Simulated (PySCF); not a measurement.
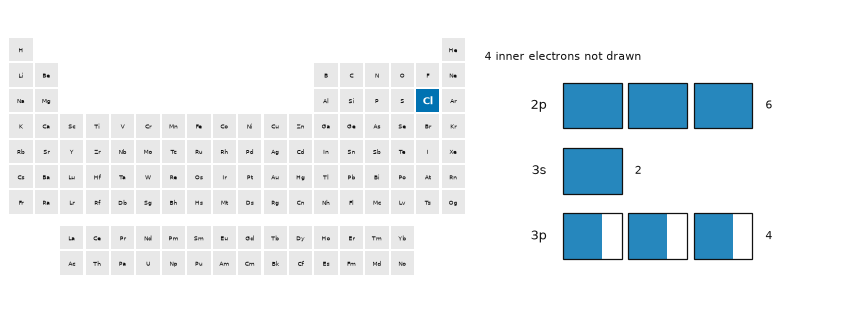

Figure 1. Left, the place of chlorine in the periodic table; right, the outer shells of the nominal configuration: a box for each of the 2l + 1 orbitals, shaded by the share of the shell that is filled, with the electron count at the right.

# Atomic calculation for Cl⁺

- system: Cl⁺, configuration 1s2 2s2 2p6 3s2 3p4, multiplicity 3.
- method: unrestricted CCSD(T), Sapporo-DZP-2012, spin-free X2C-1e, Gaussian nucleus (PySCF)

**Input file**
```python
from pyscf import gto, scf, dft, mp, cc
import basis_set_exchange as bse
mol = gto.M(atom="Cl 0 0 0", charge=1, spin=2, symmetry="D2h",
            basis=gto.basis.parse(bse.get_basis("Sapporo-DZP-2012", elements=["Cl"], fmt="nwchem", header=False)),
            nucmod="G")
mf = scf.UHF(mol).sfx2c1e()
mf.irrep_nelec = {'Ag': (3, 3), 'B1u': (2, 1), 'B2u': (2, 2), 'B3u': (2, 1)}
mf.kernel()
mycc = cc.CCSD(mf, frozen=6).run()
mycc.ccsd_t()
```

The script is an equivalent of what the driver set up; the driver started from orbitals of its own, so the log can be shorter than this script's would be, and it computed the properties (radii, ⟨L²⟩, response) afterwards. It held the occupations shell by shell, which the script's counts by irreducible representation don't always enforce.

Hardware: 1 thread of Arm Neoverse V1, 23 GiB of memory available, shared host.

The run was one of a batch that the task file lists, launched with:
```bash
OMP_NUM_THREADS=1 python <driver script> TASK.json OUT
```

**Output (extracts)**
```
CC2 = 0
CCSD nocc = (np.int64(3), np.int64(1)), nmo = (21, 21)
frozen orbitals [[0, 1, 2, 3, 4, 5], [0, 1, 2, 3, 4, 5]]
max_cycle = 100
direct = 0
conv_tol = 1e-08
conv_tol_normt = 1e-06
diis_space = 8
diis_start_cycle = 0
Init t2, MP2 energy = -0.0455690495678322
Init E_corr(UCCSD) = -0.0455690495832506
cycle = 1  E_corr(UCCSD) = -0.0549769720039129  dE = -0.00940792242  norm(t1,t2) = 0.0297612
cycle = 2  E_corr(UCCSD) = -0.0569407815531567  dE = -0.00196380955  norm(t1,t2) = 0.00710568
cycle = 3  E_corr(UCCSD) = -0.0575338229331545  dE = -0.00059304138  norm(t1,t2) = 0.00215912
cycle = 4  E_corr(UCCSD) = -0.0575253325853863  dE = 8.49034777e-06  norm(t1,t2) = 0.000458619
cycle = 5  E_corr(UCCSD) = -0.0575265917534048  dE = -1.25916802e-06  norm(t1,t2) = 9.49553e-05
cycle = 6  E_corr(UCCSD) = -0.0575262143984799  dE = 3.77354925e-07  norm(t1,t2) = 1.10342e-05
cycle = 7  E_corr(UCCSD) = -0.0575263233685298  dE = -1.0897005e-07  norm(t1,t2) = 1.03206e-06
cycle = 8  E_corr(UCCSD) = -0.0575262954957173  dE = 2.78728126e-08  norm(t1,t2) = 1.70679e-07
cycle = 9  E_corr(UCCSD) = -0.057526299805882  dE = -4.31016473e-09  norm(t1,t2) = 2.80143e-08
UCCSD converged
E(UCCSD) = -460.3105511096821  E_corr = -0.05752629980588201
UCCSD(T) correction = -0.000111786796873404
```

**What the run reported**

```tsv
quantity	value
outcome	converged
total energy	−460.310663 hartree
CCSD correlation	−0.057526 hartree
(T) correction	−0.000112 hartree
CCSD energy	−460.310551 hartree
T1 diagnostic	0.002
```

**What is odd here**

This input holds a deliberate oddity: a valence shell is frozen. The program ran to the end. Its numbers are those of this setting; this run alone doesn't show how far the oddity moves them.

Cost: the PySCF run behind this took 0.15 s on one thread of Arm Neoverse V1. The machine was shared with other jobs, which can slow a run. Work shared with other runs, such as the integrals, isn't counted.
